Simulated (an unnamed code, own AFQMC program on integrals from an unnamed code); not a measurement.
# BGeH (triplet): AFQMC on the coupled-cluster ladder at angle Ge1–B2–H3 = 70.4°, cc-pVDZ, part 2 of 2

unnamed code, Gaussian basis, and an in-house AFQMC program on its integrals; all values are calculated; cc-pVDZ, frozen cores. The steps go on from the part before.

## 10. Phaseless AFQMC, CISD trial on UHF

It reads the integrals that the CCSD(T) run on this determinant wrote.

Run with:

```
> afqmc ham --method phaseless --trial cisd --walkers 60 --populations 1 --least-time 40 --time-step 0.005 --steps-per-block 50 --equilibration-blocks 28 --max-blocks 300 --target-error 0.00034 --factor-cut 1e-05 --start spin_pure --seed 3983 --release-times 0.24,0.51,0.99,1.62,2.4 --release-step 0.03 --release-every 4 --taylor-order 6
```

Output:

```text
orbitals 31  electrons 5 3  factors 247 of 506
reference energy -2100.46669554 Eh
CCSD correlation -0.15849388 Eh in 15 cycles, weight of the determinant in the CISD state 0.8553
energy of the start -2100.623862 Eh
 block  time / (1/Eh)  mean weight  energy / Eh
     1     0.250  1.0009  -2100.622879
     2     0.500  0.9989  -2100.623929
     3     0.750  1.0001  -2100.626572
     4     1.000  1.0015  -2100.629699
     5     1.250  0.9999  -2100.629976
     6     1.500  1.0025  -2100.631527
     7     1.750  0.9999  -2100.635615
     8     2.000  1.0003  -2100.631478
     9     2.250  0.9988  -2100.630038
    10     2.500  1.0003  -2100.637650
    17     4.250  0.9996  -2100.633901
    25     6.250  1.0000  -2100.631468
    33     8.250  1.0003  -2100.634546
    41    10.250  1.0012  -2100.635267
    49    12.250  0.9984  -2100.629049
    57    14.250  1.0011  -2100.635546
    65    16.250  0.9999  -2100.629127
    73    18.250  0.9986  -2100.629118
    81    20.250  0.9994  -2100.631246
    89    22.250  0.9998  -2100.635183
    97    24.250  1.0015  -2100.631266
   105    26.250  0.9994  -2100.639315
   113    28.250  0.9978  -2100.632407
   121    30.250  0.9999  -2100.631120
   129    32.250  0.9985  -2100.633104
   137    34.250  0.9990  -2100.634769
   145    36.250  0.9977  -2100.635890
   153    38.250  1.0003  -2100.631227
   161    40.250  0.9997  -2100.644470
   169    42.250  0.9990  -2100.631510
   177    44.250  1.0001  -2100.630460
   185    46.250  0.9993  -2100.631100
   193    48.250  1.0006  -2100.638620
   201    50.250  1.0000  -2100.629287
   209    52.250  1.0000  -2100.634079
   217    54.250  0.9998  -2100.632512
   225    56.250  1.0000  -2100.630811
   233    58.250  0.9996  -2100.627402
   241    60.250  0.9992  -2100.629952
   249    62.250  0.9994  -2100.636568
   257    64.250  1.0008  -2100.633644
   265    66.250  1.0008  -2100.629648
   273    68.250  1.0015  -2100.628271
   281    70.250  0.9988  -2100.630232
   289    72.250  0.9992  -2100.633151
   297    74.250  1.0006  -2100.633788
   305    76.250  0.9986  -2100.643084
   313    78.250  1.0008  -2100.632954
   321    80.250  0.9996  -2100.630088
blocks merged  error / Eh  count
     1  0.000199  300
     2  0.000256  150
     4  0.000318  75
     8  0.000392  37
    16  0.000498  18
    32  0.000485  9
released: time / (1/Eh)  energy / Eh  error  mean overlap
  0.24  -2100.633426  0.000451  1.0058
  0.51  -2100.633692  0.000407  1.0040
  0.99  -2100.633989  0.000371  1.0121
  1.62  -2100.634206  0.000396  1.0106
  2.40  -2100.634263  0.000487  1.0174
energy -2100.633377 +/- 0.000498 Eh
```

Hardware: 1 thread of Intel Xeon 6975P-C (Granite Rapids), shared host.

Energy -57161.1462 ± 0.0136 eV. The run doesn't count as converged. Caveats: constraint bias not in the error; error not settled.

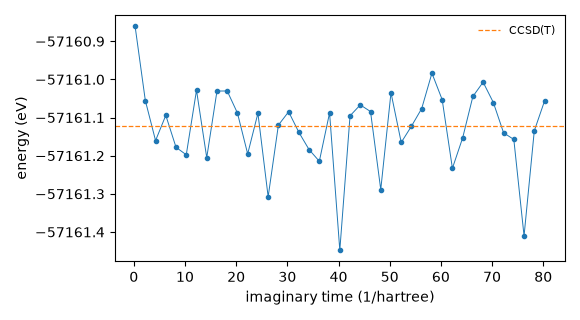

Block energies along the walk.

## 11. Phaseless AFQMC, single-determinant trial on UHF

It reads the integrals that the CCSD(T) run on this determinant wrote.

Run with:

```
> afqmc ham --method phaseless --trial hf --walkers 120 --populations 1 --least-time 40 --time-step 0.005 --steps-per-block 20 --equilibration-blocks 112 --max-blocks 600 --target-error 0.00102 --factor-cut 1e-05 --start spin_pure --seed 7460 --taylor-order 6
```

Output:

```text
orbitals 31  electrons 5 3  factors 247 of 506
reference energy -2100.46669554 Eh
CCSD correlation -0.15849388 Eh in 15 cycles, weight of the determinant in the CISD state 0.8553
energy of the start -2100.467445 Eh
 block  time / (1/Eh)  mean weight  energy / Eh
     1     0.100  1.0012  -2100.489073
     2     0.200  0.9992  -2100.510668
     3     0.300  1.0008  -2100.526303
     4     0.400  1.0019  -2100.542529
     5     0.500  1.0012  -2100.547074
     6     0.600  1.0006  -2100.562639
     7     0.700  1.0012  -2100.576870
     8     0.800  1.0016  -2100.583032
     9     0.900  0.9997  -2100.583939
    10     1.000  0.9988  -2100.584231
    18     1.800  0.9999  -2100.608613
    35     3.500  0.9995  -2100.609630
    52     5.200  0.9995  -2100.633961
    69     6.900  1.0000  -2100.634658
    86     8.600  1.0014  -2100.634902
   103    10.300  1.0003  -2100.625673
   120    12.000  1.0007  -2100.622324
   137    13.700  1.0003  -2100.634020
   154    15.400  0.9997  -2100.617658
   171    17.100  0.9996  -2100.627540
   188    18.800  0.9994  -2100.631429
   205    20.500  1.0012  -2100.657728
   222    22.200  1.0013  -2100.618192
   239    23.900  0.9993  -2100.655782
   256    25.600  1.0006  -2100.661896
   273    27.300  1.0013  -2100.622288
   290    29.000  0.9994  -2100.621901
   307    30.700  0.9997  -2100.628362
   324    32.400  1.0003  -2100.646276
   341    34.100  0.9990  -2100.628629
   358    35.800  1.0006  -2100.626338
   375    37.500  0.9992  -2100.616368
   392    39.200  1.0002  -2100.625113
   409    40.900  1.0003  -2100.608129
   426    42.600  0.9987  -2100.636795
   443    44.300  1.0004  -2100.644381
   460    46.000  0.9995  -2100.642478
   477    47.700  0.9979  -2100.608067
   494    49.400  0.9996  -2100.615777
   511    51.100  1.0001  -2100.623133
   528    52.800  1.0001  -2100.613850
   545    54.500  1.0001  -2100.618276
   562    56.200  0.9994  -2100.631988
   579    57.900  1.0005  -2100.620106
   596    59.600  1.0006  -2100.647081
   613    61.300  0.9995  -2100.633728
   630    63.000  0.9996  -2100.639716
   647    64.700  1.0001  -2100.632618
   664    66.400  1.0020  -2100.645275
   681    68.100  0.9994  -2100.647524
   698    69.800  1.0012  -2100.636161
blocks merged  error / Eh  count
     1  0.000565  600
     2  0.000766  300
     4  0.001032  150
     8  0.001370  75
    16  0.001642  37
    32  0.002161  18
    64  0.002573  9
energy -2100.630396 +/- 0.002161 Eh
```

Hardware: 1 thread of Intel Xeon 6975P-C (Granite Rapids), shared host.

Energy -57161.0651 ± 0.0588 eV. The run doesn't count as converged. Caveats: constraint bias not in the error; error not settled; error above the target.

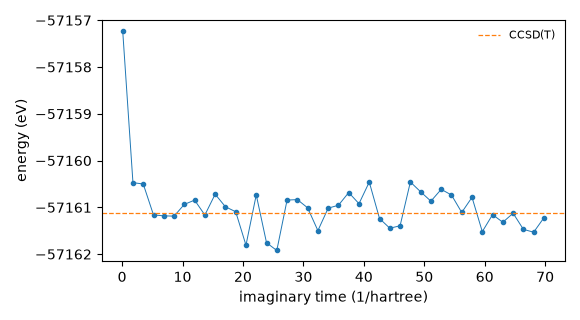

Block energies along the walk.

## 12. Free-projection AFQMC, CISD trial on UHF

It reads the integrals that the CCSD(T) run on this determinant wrote.

Run with:

```
> afqmc ham --method free --trial cisd --walkers 60 --time-step 0.03 --max-blocks 80 --target-error 0.00034 --factor-cut 1e-05 --seed 9553 --times 0,0.3,0.6,1.2,1.8,2.4,3.6,4.8,6 --taylor-order 8
```

Output:

```text
orbitals 31  electrons 5 3  factors 247 of 506
reference energy -2100.46669554 Eh
CCSD correlation -0.15849388 Eh in 15 cycles, weight of the determinant in the CISD state 0.8553
repeat  energy at the last time / Eh  error
    10  -2100.635919  0.002329
    20  -2100.633731  0.001368
    30  -2100.634717  0.001097
    40  -2100.634768  0.000874
    50  -2100.634595  0.000734
    60  -2100.634178  0.000721
    70  -2100.634033  0.000631
    80  -2100.634190  0.000612
time / (1/Eh)  energy / Eh  error  mean overlap
  0.00  -2100.625230  0.000106  1.1707
  0.30  -2100.629071  0.000172  1.1713
  0.60  -2100.631078  0.000209  1.1746
  1.20  -2100.633092  0.000245  1.1706
  1.80  -2100.633698  0.000280  1.1786
  2.40  -2100.633802  0.000295  1.2018
  3.60  -2100.634311  0.000410  1.2304
  4.80  -2100.635162  0.000477  1.2166
  6.00  -2100.634190  0.000612  1.2495
energy -2100.634190 +/- 0.000612 Eh
```

Energy -57161.1683 ± 0.0167 eV. Caveats: remainder of the start not in the error; error above the target.

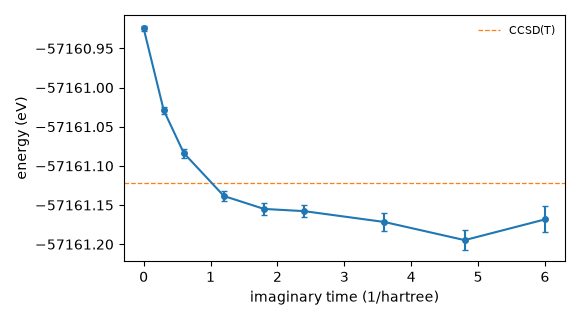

Energy against projection time, with error bars.

## 13. Phaseless AFQMC, CID trial on UHF (settings varied)

It reads the integrals that the CCSD(T) run on this determinant wrote.

Run with:

```
> afqmc ham --method phaseless --trial cid --walkers 40 --populations 1 --least-time 40 --time-step 0.04 --steps-per-block 50 --equilibration-blocks 5 --max-blocks 10 --target-error 0.00068 --factor-cut 1e-05 --start spin_pure --seed 7564 --taylor-order 6
```

Output:

```text
orbitals 31  electrons 5 3  factors 247 of 506
reference energy -2100.46669554 Eh
CCSD correlation -0.15849388 Eh in 15 cycles, weight of the determinant in the CISD state 0.8553
energy of the start -2100.628467 Eh
 block  time / (1/Eh)  mean weight  energy / Eh
     1     2.000  0.9948  -2100.629439
     2     4.000  0.9921  -2100.633916
     3     6.000  0.9951  -2100.632578
     4     8.000  1.0063  -2100.633573
     5    10.000  0.9992  -2100.632169
     6    12.000  1.0014  -2100.630967
     7    14.000  0.9941  -2100.631305
     8    16.000  0.9857  -2100.628924
     9    18.000  0.9816  -2100.627225
    10    20.000  0.9962  -2100.624428
    11    22.000  1.0006  -2100.640958
    12    24.000  0.9854  -2100.635248
    13    26.000  1.0059  -2100.632693
    14    28.000  0.9954  -2100.637230
    15    30.000  0.9844  -2100.630242
no energy: too few blocks
```

Hardware: 1 thread of Intel Xeon 6975P-C (Granite Rapids), shared host.

No energy. The run doesn't count as converged.

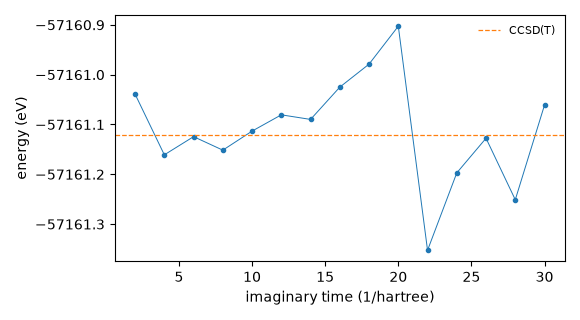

Block energies along the walk.

## 14. Phaseless AFQMC, first-order trial on UHF (settings varied)

It reads the integrals that the CCSD(T) run on this determinant wrote.

Run with:

```
> afqmc ham --method phaseless --trial mp1 --walkers 40 --populations 1 --least-time 40 --time-step 0.005 --steps-per-block 25 --equilibration-blocks 80 --max-blocks 480 --target-error 0.00068 --factor-cut 1e-05 --start spin_pure --seed 7335 --taylor-order 6
```

Output:

```text
orbitals 31  electrons 5 3  factors 247 of 506
reference energy -2100.46669554 Eh
CCSD correlation -0.15849388 Eh in 15 cycles, weight of the determinant in the CISD state 0.8553
energy of the start -2100.596118 Eh
 block  time / (1/Eh)  mean weight  energy / Eh
     1     0.125  0.9993  -2100.599584
     2     0.250  1.0003  -2100.603076
     3     0.375  1.0000  -2100.606429
     4     0.500  1.0009  -2100.607783
     5     0.625  1.0014  -2100.610080
     6     0.750  0.9997  -2100.613310
     7     0.875  1.0024  -2100.614652
     8     1.000  0.9999  -2100.619187
     9     1.125  1.0011  -2100.620612
    10     1.250  1.0005  -2100.621792
    13     1.625  0.9990  -2100.627544
    25     3.125  0.9989  -2100.628913
    37     4.625  1.0009  -2100.633692
    49     6.125  0.9982  -2100.629950
    61     7.625  1.0010  -2100.634320
    73     9.125  1.0002  -2100.641727
    85    10.625  0.9970  -2100.634200
    97    12.125  0.9992  -2100.640026
   109    13.625  1.0002  -2100.623191
   121    15.125  1.0019  -2100.638034
   133    16.625  0.9988  -2100.633239
   145    18.125  1.0003  -2100.638247
   157    19.625  0.9989  -2100.632632
   169    21.125  0.9983  -2100.634209
   181    22.625  1.0012  -2100.633985
   193    24.125  1.0010  -2100.634481
   205    25.625  0.9987  -2100.631014
   217    27.125  1.0003  -2100.623048
   229    28.625  0.9997  -2100.627249
   241    30.125  0.9987  -2100.635861
   253    31.625  0.9998  -2100.625954
   265    33.125  0.9989  -2100.633399
   277    34.625  0.9990  -2100.637283
   289    36.125  0.9999  -2100.639834
   301    37.625  0.9973  -2100.639286
   313    39.125  1.0003  -2100.639587
   325    40.625  1.0022  -2100.634270
   337    42.125  1.0001  -2100.631262
   349    43.625  1.0001  -2100.628670
   361    45.125  0.9987  -2100.634990
   373    46.625  0.9999  -2100.641264
   385    48.125  0.9997  -2100.634330
   397    49.625  1.0000  -2100.630497
   409    51.125  0.9997  -2100.642248
   421    52.625  1.0011  -2100.636300
   433    54.125  0.9987  -2100.636078
   445    55.625  0.9992  -2100.634002
   457    57.125  1.0012  -2100.633059
   469    58.625  1.0011  -2100.642773
   481    60.125  1.0002  -2100.631005
   493    61.625  0.9996  -2100.634854
blocks merged  error / Eh  count
     1  0.000298  420
     2  0.000398  210
     4  0.000527  105
     8  0.000654  52
    16  0.000643  26
    32  0.000597  13
energy -2100.635323 +/- 0.000654 Eh
```

Energy -57161.1991 ± 0.0178 eV. Caveats: constraint bias not in the error.

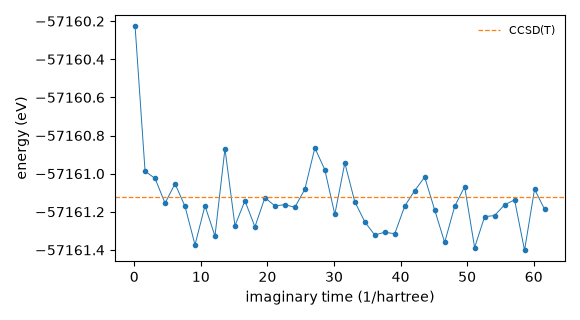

Block energies along the walk.

## 15. AFQMC on the ladder

On the UHF determinant, counted from CCSDT(Q) (a yardstick, not exact):

```tsv
level	energy (eV)	from CCSDT(Q) (meV)	statistical error (meV)
HF	-57156.6105	+4573.2	
MP2	-57160.0681	+1115.7	
CCSD	-57160.9234	+260.4	
CCSD(T)	-57161.1216	+62.2	
CCSDT(Q)	-57161.1838	0.0	
Free-projection AFQMC, CISD trial, step 0.03, 60 walkers	-57161.1683	+15.5	16.7
Phaseless AFQMC, first-order trial, step 0.005, 40 walkers	-57161.1991	-15.4	17.8
```

The functionals' totals stand on their own zeros and serve differences with other points: PBE -57195.977 eV; r2SCAN -57204.903 eV; PBE0 -57197.500 eV; B3LYP -57206.997 eV; wB97M-V -57201.992 eV; B2PLYP -57193.355 eV.

## 16. Summary of results

The summary covers parts 1 to 2.

```
                                              quantity             value
                          CCSD(T) on UHF from CCSDT(Q)         +62.2 meV
Free-projection AFQMC, CISD trial on UHF from CCSDT(Q)  +15.5 ± 16.7 meV
```

Free projection has no constraint; at the last time it gives +15.5 ± 16.7 meV, and from a start that isn't spin pure other spins can mix in. Error bars are statistical and leave out the constraint, the time step and what remains of the start.
